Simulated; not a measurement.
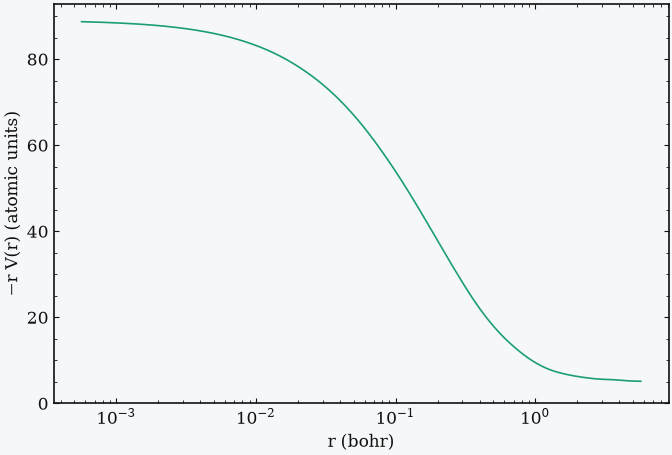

The Ac⁵⁺ ion in the configuration [Xe] 4f14 5d10 6s2 6p4 (high spin). Level of theory: scalar-relativistic Kohn-Sham, BLYP, spin-polarised, spherical densities, finite nucleus. Computed with the in-house radial solver.

The plot shows the screened charge −r V(r) of the Kohn-Sham potential of spin up.

Describe it and give its main numbers.

Close to the nucleus it reaches 88.7, near the nuclear charge 89; inside the finite nucleus, left of the plot, it would fall to zero. It falls through 47, midway between the nuclear and the ionic charge, at r = 0.14 bohr, and stands at 5.15 at the end of the plot (r = 5.7 bohr); the net charge is +5. The exact potential would level off one unit above the net charge.

The run behind this took 0.39 s of wall time on one thread (processor not recorded).
